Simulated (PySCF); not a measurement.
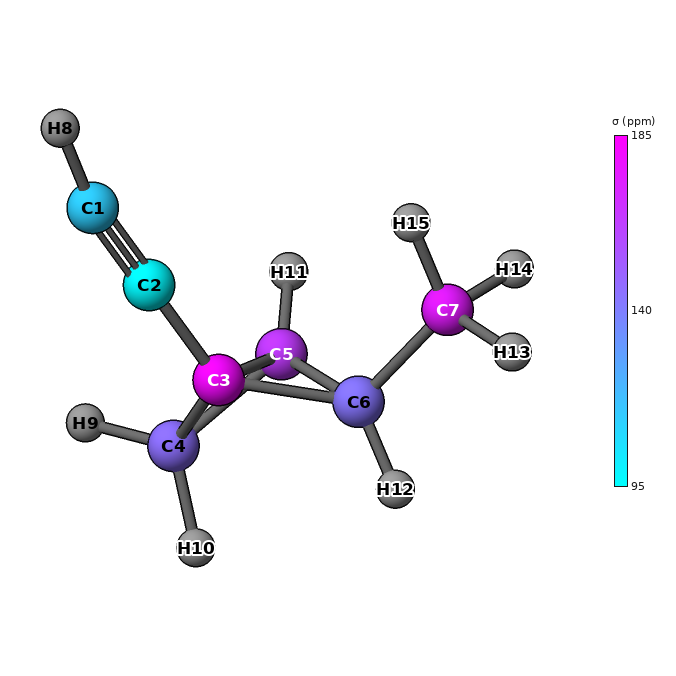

Atoms are coloured by their isotropic NMR shieldings (C only, the others grey). Geometry: a frame of a GFN2-xTB molecular-dynamics simulation, not a minimum. Level of theory: GIAO PBE0/pcSseg-1 NMR shielding, non-relativistic, gas phase (PySCF 2.14.0).

List the isotropic NMR shieldings of the C atoms.

| atom | σ (ppm) |
| --- | --- |
| C1 | 112.1 |
| C2 | 96.8 |
| C3 | 181.4 |
| C4 | 145.2 |
| C5 | 163.8 |
| C6 | 142.8 |
| C7 | 174.8 |

Run time: the PBE0/pcSseg-1 NMR shielding run behind this (15 atoms in its input) took 49 s of wall time on one thread (processor not recorded).
